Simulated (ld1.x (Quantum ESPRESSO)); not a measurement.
**An ultrasoft potential for Yb, from input to tests**

Aim: build the potential from the settings below, then test how well it stands in for the atom: other configurations, scattering, ghost states and the plane-wave cutoff that it needs.

The numbers are computed with ld1.x (Quantum ESPRESSO) 7.5 (PBE, scalar-relativistic, spin-unpolarised reference atom).

### Step 1. The atom and the settings

Typed settings, in words:

```
element                 : ytterbium (Yb, Z = 70)
type                    : ultrasoft
frozen core             : [Kr] 4d10 5s2
valence charge          : 22
reference configuration : 4f14 5p6 5d0 6s1 6p0 (charge +1)
partial waves           : 6s (bound): rcut 2.80, rcutus 3.40 bohr; 6s channel at -0.15 Ry: rcut 2.80, rcutus 3.40 bohr; 5p (bound): rcut 2.40, rcutus 3.05 bohr; 6p (bound, empty): rcut 2.40, rcutus 3.05 bohr; 5d (bound, empty): rcut 1.95, rcutus 2.45 bohr; 5d channel at 1.95 Ry: rcut 1.95, rcutus 2.45 bohr; 4f (bound): rcut 1.00, rcutus 1.35 bohr; 4f channel at 0.35 Ry: rcut 1.00, rcutus 1.35 bohr
local potential         : all-electron potential smoothed inside 1.85 bohr (lloc = -1)
core correction         : Bessel-smoothed model core inside 1.20 bohr
augmentation charge     : PSQ, inside the norm-conserving radii
```

The nodes and maxima of the atom's own shells, from an earlier all-electron run, set the scale for the radii.

All-electron outer shells of the reference configuration (PBE, scalar-relativistic, ld1.x):

| shell | level (eV) | outermost node (bohr) | outermost maximum (bohr) |
| --- | --- | --- | --- |
| 4d | -184.64 | 0.24 | 0.49 |
| 5s | -61.73 | 0.58 | 1.07 |
| 5p | -34.22 | 0.62 | 1.24 |
| 4f | -9.74 | – | 0.49 |
| 6s | -9.28 | 1.46 | 3.05 |
| 5d | -6.46 | 0.70 | 1.97 |
| 6p | -5.53 | 1.78 | 4.06 |

### Step 2. The generation run

Yb.in reads:

```
 &input
   title='Yb', zed=70., rel=1, dft='PBE', iswitch=3,
   config='[Xe] 4f14 5d0 6s1 6p0',
   nld=4, rlderiv=3.70, eminld=-5.0, emaxld=5.0, deld=0.02
 /
 &inputp
   pseudotype=3, tm=.true., lloc=-1, rcloc=1.85,
   nlcc=.true., new_core_ps=.true., rcore=1.20,
   which_augfun='PSQ', rmatch_augfun_nc=.true.,
   file_pseudopw='Yb.UPF', file_wfcaegen='ae.wfc', file_wfcncgen='nc.wfc', file_beta='beta', file_chi='chi', file_wfcusgen='us.wfc'
 /
8
6S  1  0   1.00   0.00  2.80  3.40  0.0
6S  1  0   0.00  -0.15  2.80  3.40  0.0
5P  2  1   6.00   0.00  2.40  3.05  0.0
6P  3  1   0.00   0.00  2.40  3.05  0.0
5D  3  2   0.00   0.00  1.95  2.45  0.0
5D  3  2   0.00   1.95  1.95  2.45  0.0
4F  4  3  14.00   0.00  1.00  1.35  0.0
4F  4  3   0.00   0.35  1.00  1.35  0.0
 &test
   configts(1)='4f14 5p6 5d0 6s1 6p0'
 /
```

Command:

```
ld1.x < Yb.in > Yb.out
```

The output, Yb.out (without the banner and most projector matrices):

```text
     Program LD1 v.7.5
     --------------------------- All-electron run ----------------------------

     Yb
     scalar relativistic calculation

     atomic number is 70.00
     dft =PBE   lsd =0 sic =0 latt =0  beta=0.20 tr2=1.0E-14
     Exchange-correlation= PBE
                           (   1   4   3   4   0   0   0)
     mesh =1269 r(mesh) =  99.63413 a.u. xmin = -7.00 dx = 0.01250
     1 Ry =  13.60569312 eV, c = 137.03599908

     n l     nl                  e(Ry)          e(Ha)          e(eV)
     1 0     1S 1( 2.00)     -4501.9811     -2250.9905    -61252.5730
     2 0     2S 1( 2.00)      -763.1497      -381.5749    -10383.1812
     2 1     2P 1( 6.00)      -672.5834      -336.2917     -9150.9628
     3 0     3S 1( 2.00)      -172.3927       -86.1963     -2345.5219
     3 1     3P 1( 6.00)      -145.0970       -72.5485     -1974.1458
     4 0     4S 1( 2.00)       -34.3105       -17.1553      -466.8186
     4 1     4P 1( 6.00)       -25.3537       -12.6769      -344.9551
     3 2     3D 1(10.00)      -111.8909       -55.9454     -1522.3526
     5 0     5S 1( 2.00)        -4.5371        -2.2686       -61.7305
     5 1     5P 1( 6.00)        -2.5148        -1.2574       -34.2158
     4 2     4D 1(10.00)       -13.5711        -6.7855      -184.6440
     4 3     4F 1(14.00)        -0.7159        -0.3580        -9.7407
     5 2     5D 1( 0.00)        -0.4747        -0.2374        -6.4587
     6 0     6S 1( 1.00)        -0.6817        -0.3408        -9.2744
     6 1     6P 1( 0.00)        -0.4064        -0.2032        -5.5297

     final scf error:  5.1E-15 reached in  43 iterations

     Etot =  -28119.138079 Ry,  -14059.569039 Ha, -382580.363581 eV

     Ekin =   30647.764843 Ry,   15323.882422 Ha,  416984.083362 eV
     Encl =  -69189.645969 Ry,  -34594.822984 Ha, -941373.090342 eV
     Eh   =   11008.011523 Ry,    5504.005762 Ha,  149771.626680 eV
     Exc  =    -585.268476 Ry,    -292.634238 Ha,   -7962.983281 eV

     normalization and overlap integrals

     s(1S/1S) =  1.000000  <r> =   0.0197  <r2> =    0.0005  r(max) =   0.0123
     s(2S/2S) =  1.000000  <r> =   0.0833  <r2> =    0.0082  r(max) =   0.0708
     s(2P/2P) =  1.000000  <r> =   0.0741  <r2> =    0.0067  r(max) =   0.0572
     s(3S/3S) =  1.000000  <r> =   0.2167  <r2> =    0.0537  r(max) =   0.1997
     s(3P/3P) =  1.000000  <r> =   0.2162  <r2> =    0.0542  r(max) =   0.1972
     s(4S/4S) =  1.000000  <r> =   0.4879  <r2> =    0.2688  r(max) =   0.4557
     s(4P/4P) =  1.000000  <r> =   0.5183  <r2> =    0.3057  r(max) =   0.4790
     s(3D/3D) =  1.000000  <r> =   0.1961  <r2> =    0.0451  r(max) =   0.1595
     s(5S/5S) =  1.000000  <r> =   1.2081  <r2> =    1.6460  r(max) =   1.0661
     s(5P/5P) =  1.000000  <r> =   1.4473  <r2> =    2.3921  r(max) =   1.2386
     s(4D/4D) =  1.000000  <r> =   0.5601  <r2> =    0.3644  r(max) =   0.4912
     s(4F/4F) =  1.000000  <r> =   0.7861  <r2> =    0.8607  r(max) =   0.4851
     s(5D/5D) =  1.000000  <r> =   2.8126  <r2> =    9.7017  r(max) =   1.9670
     s(6S/6S) =  1.000000  <r> =   3.5435  <r2> =   14.1724  r(max) =   3.0465
     s(6P/6P) =  1.000000  <r> =   4.6853  <r2> =   24.7785  r(max) =   4.0613

     ------------------------ End of All-electron run ------------------------

     --------------------- Generating US pseudopotential ---------------------

      Generating local potential from pseudized AE potential:
      Matching radius rcloc =   1.8500

      Local pseudo, rcloc= 1.871 Estimated cut-off energy=     6.94 Ry

      Computing core charge for nlcc:

       r > 1.21 : true rho core
      Core charge pseudized with two Bessel functions
      Integrated core pseudo-charge :   6.77
      Wfc-us  6S rcutus= 3.409  Estimated cut-off energy=     3.98 Ry
      Wfc-us  6S rcutus= 3.409  Estimated cut-off energy=     5.08 Ry
      Wfc-us  5P rcutus= 3.085  Estimated cut-off energy=     9.39 Ry
      Wfc-us  6P rcutus= 3.085  Estimated cut-off energy=     7.30 Ry
      Wfc-us  5D rcutus= 2.463  Estimated cut-off energy=    18.57 Ry
      Wfc-us  5D rcutus= 2.463  Estimated cut-off energy=    33.93 Ry
      Wfc-us  4F rcutus= 1.352  Estimated cut-off energy=    87.23 Ry
      Wfc-us  4F rcutus= 1.352  Estimated cut-off energy=   130.40 Ry

     Q pseudized with Bessel functions
     Expected ecutrho=     683.3212 due to l1=  3   l2=  3

     ------------------- End of pseudopotential generation -------------------

     [... the all-electron block is printed once more ...]


     Computing logarithmic derivative in   3.69793
     Computing logarithmic derivative in   3.69793
     Computing the partial wave expansion
     R is outside the sphere for l=    0 j= 0.00
     R is outside the sphere for l=    0 j= 0.00
     R is outside the sphere for l=    1 j= 0.00
     R is outside the sphere for l=    1 j= 0.00
     R is outside the sphere for l=    2 j= 0.00
     R is outside the sphere for l=    2 j= 0.00
     R is outside the sphere for l=    3 j= 0.00
     R is outside the sphere for l=    3 j= 0.00

     ---------------------- Testing the pseudopotential ----------------------

     Yb
     scalar relativistic calculation

     atomic number is 70.00   valence charge is 22.00
     dft =PBE   lsd =0 sic =0 latt =0  beta=0.20 tr2=1.0E-14
     mesh =1269 r(mesh) =  99.63413 xmin = -7.00 dx = 0.01250

     n l     nl             e AE (Ry)        e PS (Ry)    De AE-PS (Ry)
     4 3     4F   1(14.00)       -0.71593       -0.71593        0.00000
     2 1     5P   1( 6.00)       -2.51482       -2.51482        0.00000
     3 2     5D   1( 0.00)       -0.47471       -0.47471       -0.00000
     1 0     6S   1( 1.00)       -0.68165       -0.68165        0.00000
     3 1     6P   1( 0.00)       -0.40642       -0.40642       -0.00000

     eps = 9.2E-15  iter =  7

     Etot =  -28119.138079 Ry,  -14059.569039 Ha, -382580.363581 eV
     Etotps =  -434.815269 Ry,    -217.407635 Ha,   -5915.963117 eV

     Ekin =      74.138927 Ry,      37.069463 Ha,    1008.711486 eV
     Encl =    -935.166890 Ry,    -467.583445 Ha,  -12723.593721 eV
     Ehrt =     406.618778 Ry,     203.309389 Ha,    5532.330312 eV
     Ecxc =     -60.502979 Ry,     -30.251489 Ha,    -823.184962 eV
     (Ecc =     -10.892662 Ry,      -5.446331 Ha,    -148.202220 eV)
     Epseu=      80.096895 Ry,      40.048447 Ha,    1089.773769 eV

     ---------------------- End of pseudopotential test ----------------------
```

It took 4.5 s on 1 thread of Neoverse-V2, shared host. This counts the later configuration tests of the new file too.

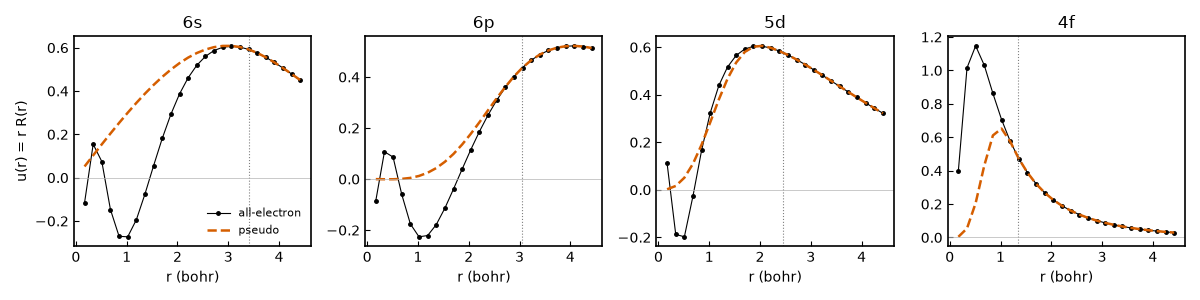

Bound waves of the atom and their pseudo partners (6s, 6p, 5d, 4f), with the matching radii dotted. The curves join 26 sampled radii, too few to resolve the innermost nodes.

### Step 3. Testing the new file in other configurations

Yb.test.in reads:

```
 &input
   title='Yb', zed=70., rel=1, dft='PBE', iswitch=2,
   config='[Xe] 4f14 5d0 6s1 6p0'
 /
 &test
   file_pseudo='Yb.UPF', nconf=8,
   configts(1)='4f14 5p6 5d0 6s1 6p0',
   configts(2)='4f14 5p6 5d0 6s2 6p0',
   configts(3)='4f14 5p6 5d0 6s0 6p0',
   configts(4)='4f13 5p6 5d0 6s0 6p0',
   configts(5)='4f12 5p6 5d0 6s0 6p0',
   configts(6)='4f14 5p6 5d0.5 6s1.5 6p0',
   configts(7)='4f14 5p5 5d0 6s2 6p0',
   configts(8)='4f13 5p6 5d0 6s2 6p0'
 /
```

Command:

```
ld1.x < Yb.test.in > Yb.test.out
```

Yb.test.out, the pseudopotential blocks, each with the warnings that came before it:

```text
     ---------------------- Testing the pseudopotential ----------------------

     Yb
     scalar relativistic calculation

     atomic number is 70.00   valence charge is 22.00
     dft =PBE   lsd =0 sic =0 latt =0  beta=0.20 tr2=1.0E-14
     mesh =1269 r(mesh) =  99.63413 xmin = -7.00 dx = 0.01250

     n l     nl             e AE (Ry)        e PS (Ry)    De AE-PS (Ry)
     4 3     4F   1(14.00)       -0.71593       -0.71593        0.00000
     2 1     5P   1( 6.00)       -2.51482       -2.51482        0.00000
     3 2     5D   1( 0.00)       -0.47471       -0.47471       -0.00000
     1 0     6S   1( 1.00)       -0.68165       -0.68165        0.00000
     3 1     6P   1( 0.00)       -0.40642       -0.40642       -0.00000

     eps = 9.2E-15  iter =  7

     Etot =  -28119.138079 Ry,  -14059.569039 Ha, -382580.363581 eV
     Etotps =  -434.815269 Ry,    -217.407635 Ha,   -5915.963117 eV

     Ekin =      74.138927 Ry,      37.069463 Ha,    1008.711486 eV
     Encl =    -935.166890 Ry,    -467.583445 Ha,  -12723.593721 eV
     Ehrt =     406.618778 Ry,     203.309389 Ha,    5532.330312 eV
     Ecxc =     -60.502979 Ry,     -30.251489 Ha,    -823.184962 eV
     (Ecc =     -10.892662 Ry,      -5.446331 Ha,    -148.202220 eV)
     Epseu=      80.096895 Ry,      40.048447 Ha,    1089.773769 eV

     ---------------------- End of pseudopotential test ----------------------

     BEWARE! Errors in PS-KS equations
     Warning: n=1, l=0 expected 0 nodes, found 4
     Warning: n=2, l=1 expected 0 nodes, found 1
     Warning: n=3, l=1 expected 1 nodes, found 5
     ---------------------- Testing the pseudopotential ----------------------

     Yb
     [...]
     n l     nl             e AE (Ry)        e PS (Ry)    De AE-PS (Ry)
     4 3     4F   1(14.00)       -0.22136       -0.06641       -0.15495  !
     2 1     5P   1( 6.00)       -2.01541       -0.47978       -1.53563  !
     3 2     5D   1( 0.00)       -0.04894       -0.04894        0.00000
     1 0     6S   1( 2.00)       -0.28800       -0.08880       -0.19920  !
     3 1     6P   1( 0.00)       -0.08127       -0.08127        0.00000

     eps = 4.3E-16  iter = 14

     Etot =  -28119.618122 Ry,  -14059.809061 Ha, -382586.894904 eV
     Etotps =   -14.878677 Ry,      -7.439339 Ha,    -202.434716 eV
     dEtot_ae =      -0.480043 Ry
     dEtot_ps =     419.936592 Ry,   Delta E=    -420.416635 Ry

     [...]
     ---------------------- End of pseudopotential test ----------------------

     ---------------------- Testing the pseudopotential ----------------------

     Yb
     [...]
     n l     nl             e AE (Ry)        e PS (Ry)    De AE-PS (Ry)
     4 3     4F   1(14.00)       -1.29606       -1.29318       -0.00288
     2 1     5P   1( 6.00)       -3.09810       -3.09656       -0.00154
     3 2     5D   1( 0.00)       -0.98342       -0.98310       -0.00031
     1 0     6S   1( 0.00)       -1.12126       -1.12227        0.00101
     3 1     6P   1( 0.00)       -0.76823       -0.76855        0.00032

     eps = 4.8E-15  iter = 12

     Etot =  -28118.238053 Ry,  -14059.119027 Ha, -382568.118113 eV
     Etotps =  -433.914512 Ry,    -216.957256 Ha,   -5903.707687 eV
     dEtot_ae =       0.900025 Ry
     dEtot_ps =       0.900758 Ry,   Delta E=      -0.000732 Ry

     [...]
     ---------------------- End of pseudopotential test ----------------------

     ---------------------- Testing the pseudopotential ----------------------

     Yb
     [...]
     n l     nl             e AE (Ry)        e PS (Ry)    De AE-PS (Ry)
     4 3     4F   1(13.00)       -2.64555       -2.63255       -0.01301  !
     2 1     5P   1( 6.00)       -4.19685       -4.21934        0.02249  !
     3 2     5D   1( 0.00)       -1.84198       -1.86379        0.02182  !
     1 0     6S   1( 0.00)       -1.78208       -1.77234       -0.00974  !
     3 1     6P   1( 0.00)       -1.32428       -1.34233        0.01805  !

     eps = 8.8E-16  iter = 12

     Etot =  -28116.284060 Ry,  -14058.142030 Ha, -382541.532677 eV
     Etotps =  -431.970383 Ry,    -215.985191 Ha,   -5877.256469 eV
     dEtot_ae =       2.854019 Ry
     dEtot_ps =       2.844886 Ry,   Delta E=       0.009133 Ry

     [...]
     ---------------------- End of pseudopotential test ----------------------

     ---------------------- Testing the pseudopotential ----------------------

     Yb
     [...]
     n l     nl             e AE (Ry)        e PS (Ry)    De AE-PS (Ry)
     4 3     4F   1(12.00)       -4.20091       -4.16685       -0.03405  !
     2 1     5P   1( 6.00)       -5.40993       -5.47411        0.06417  !
     3 2     5D   1( 0.00)       -2.82914       -2.90002        0.07087  !
     1 0     6S   1( 0.00)       -2.52617       -2.48641       -0.03976  !
     3 1     6P   1( 0.00)       -1.97182       -2.04330        0.07148  !

     eps = 8.3E-15  iter = 13

     Etot =  -28112.872967 Ry,  -14056.436484 Ha, -382495.122397 eV
     Etotps =  -428.584990 Ry,    -214.292495 Ha,   -5831.195846 eV
     dEtot_ae =       6.265111 Ry
     dEtot_ps =       6.230279 Ry,   Delta E=       0.034832 Ry

     [...]
     ---------------------- End of pseudopotential test ----------------------

     BEWARE! Errors in PS-KS equations
     ---------------------- Testing the pseudopotential ----------------------

     Yb
     [...]
     n l     nl             e AE (Ry)        e PS (Ry)    De AE-PS (Ry)
     4 3     4F   1(14.00)       -0.21011       -0.06303       -0.14708  !
     2 1     5P   1( 6.00)       -2.00351       -0.50597       -1.49753  !
     3 2     5D   1( 0.50)       -0.04912       -0.01473       -0.03438  !
     1 0     6S   1( 1.50)       -0.28889       -0.09470       -0.19419  !
     3 1     6P   1( 0.00)       -0.08650       -0.08650        0.00000

     eps = 2.0E-16  iter = 14

     Etot =  -28119.498494 Ry,  -14059.749247 Ha, -382585.267282 eV
     Etotps =   -14.960381 Ry,      -7.480191 Ha,    -203.546355 eV
     dEtot_ae =      -0.360415 Ry
     dEtot_ps =     419.854888 Ry,   Delta E=    -420.215303 Ry

     [...]
     ---------------------- End of pseudopotential test ----------------------

     ---------------------- Testing the pseudopotential ----------------------

     Yb
     [...]
     n l     nl             e AE (Ry)        e PS (Ry)    De AE-PS (Ry)
     4 3     4F   1(14.00)       -1.10485       -1.13585        0.03100  !
     2 1     5P   1( 5.00)       -2.86278       -2.88049        0.01771  !
     3 2     5D   1( 0.00)       -0.67359       -0.67905        0.00547  !
     1 0     6S   1( 2.00)       -0.80129       -0.80048       -0.00080
     3 1     6P   1( 0.00)       -0.47919       -0.48264        0.00345

     eps = 5.4E-16  iter = 16

     Etot =  -28117.193437 Ry,  -14058.596719 Ha, -382553.905384 eV
     Etotps =  -432.859793 Ry,    -216.429896 Ha,   -5889.357504 eV
     dEtot_ae =       1.944642 Ry
     dEtot_ps =       1.955477 Ry,   Delta E=      -0.010835 Ry

     [...]
     ---------------------- End of pseudopotential test ----------------------

     ---------------------- Testing the pseudopotential ----------------------

     Yb
     [...]
     n l     nl             e AE (Ry)        e PS (Ry)    De AE-PS (Ry)
     4 3     4F   1(13.00)       -1.35653       -1.36368        0.00715  !
     2 1     5P   1( 6.00)       -2.92212       -2.95573        0.03362  !
     3 2     5D   1( 0.00)       -0.68391       -0.70724        0.02333  !
     1 0     6S   1( 2.00)       -0.80325       -0.80143       -0.00182
     3 1     6P   1( 0.00)       -0.48045       -0.49026        0.00980  !

     eps = 2.8E-15  iter = 22

     Etot =  -28118.852446 Ry,  -14059.426223 Ha, -382576.477352 eV
     Etotps =  -434.529208 Ry,    -217.264604 Ha,   -5912.071052 eV
     dEtot_ae =       0.285633 Ry
     dEtot_ps =       0.286062 Ry,   Delta E=      -0.000429 Ry

     [...]
     ---------------------- End of pseudopotential test ----------------------
```

2 tests gave no usable energy difference (4f14 5p6 5d0 6s2 6p0; 4f14 5p6 5d0.5 6s1.5 6p0).

Energies count from the reference configuration 4f14 5p6 5d0 6s1 6p0; the error is all-electron less pseudo. The frozen-core shift comes from a second all-electron run, not shown, with the core orbitals held at their reference shape; it is that run's ΔE less the relaxed one.

| valence configuration | charge | ΔE all-electron (eV) | error AE − PS (meV) | frozen-core shift (meV) |
| --- | --- | --- | --- | --- |
| 4f14 5p6 5d0 6s0 6p0 | +2 | 12.245 | -10.0 | +6.6 |
| 4f13 5p6 5d0 6s0 6p0 | +3 | 38.831 | +124 | +118 |
| 4f12 5p6 5d0 6s0 6p0 | +4 | 85.241 | +474 | +787 |
| 4f14 5p5 5d0 6s2 6p0 | +1 | 26.458 | -147 | +67 |
| 4f13 5p6 5d0 6s2 6p0 | +1 | 3.886 | -5.8 | +77 |

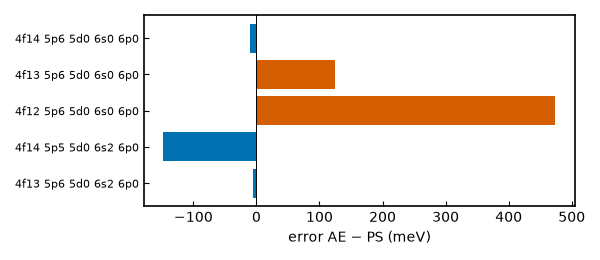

Error of the potential in each test configuration.

### Step 4. Logarithmic derivatives

Taken from the files of the generation run. The phase is arctan(r·u′/u) with u = r·R, unwrapped, with energies in Ry. A pole is an energy at which the radial function vanishes at the test radius. The pseudo phase is shifted by a multiple of π to meet the all-electron one at the reference energy. Levels narrower than the energy grid can be missing from the poles. Left out: d, where the overlap operator is not positive , so their phases aren't trusted. The last column is the largest difference on the grid between −1 and +1 Ry.

| channel | radius (bohr) | reference (Ry) | poles AE | poles PS | window around the reference with phases within 0.05 rad (Ry) | largest difference near zero (rad) |
| --- | --- | --- | --- | --- | --- | --- |
| s | 3.70 | -0.68 | -4.53, 0.15, 4.51 | 0.15, 3.59 | -4.5 to 1.7 | 0.002 |
| p | 3.70 | -0.41 | -2.50, 1.04 | -2.50, 0.96, 4.18 | below 1.6 | 0.015 |
| f | 3.70 | -0.72 | -0.70, 1.81 | -0.70, 1.81 | the whole range | 0.000 |

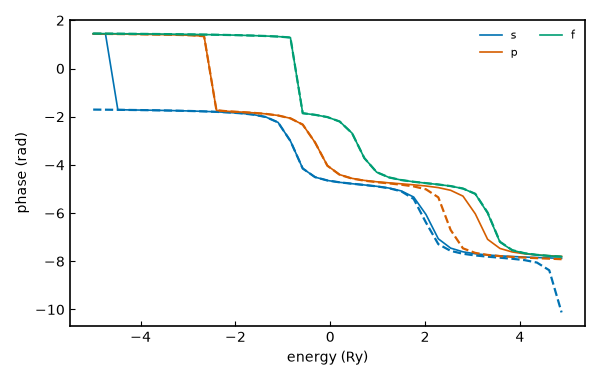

Phases by channel: all-electron solid, pseudo dashed.

### Step 5. Plane-wave convergence, by spherical Bessel functions

This step uses the generator's waves and projectors in a separate script. Basis: spherical Bessel functions vanishing at 20 bohr, q² up to the cutoff; potential fixed at the reference.

No cutoffs are read. The overlap operator is not positive in d (lowest eigenvalue -0.512), so the test is not defined there. Ghost test: ghost state, bound below the all-electron valence or empty levels of the same l: s at -103.4 eV (d not tested).

### Step 6. Results

| quantity | value |
| --- | --- |
| cutoffs | not determined |
| bound ghosts | s at -103.37 eV |
| largest test error (AE − PS) | +474 meV, for 4f12 5p6 5d0 6s0 6p0 (2 tests unsolved) |
| largest phase difference near zero energy, channels read | 0.015 rad |
| lowest eigenvalue of the overlap (Bessel basis) | -0.512 (d) |
| density cutoff estimated by the generator | 683 Ry |

**Reading.** A bound ghost (s) makes it unfit for use: electrons can fall into a state that the atom doesn't have. The overlap operator is not positive definite in d, so a plane-wave run would break down once the basis is large enough. By total energies transferability is poor: the largest error is 474 meV on 85.2 eV, for 4f12 5p6 5d0 6s0 6p0. That test lies far up in energy; among those under 40 eV, nearer to bonding, the largest error is 147 meV. Of the tests 2 gave no usable energy difference, which is a warning in itself. No cutoffs are read. Near zero energy the phases of the channels with partial waves that could be evaluated agree within 0.015 rad. These are tests on the free atom; a crystal test is still owed.
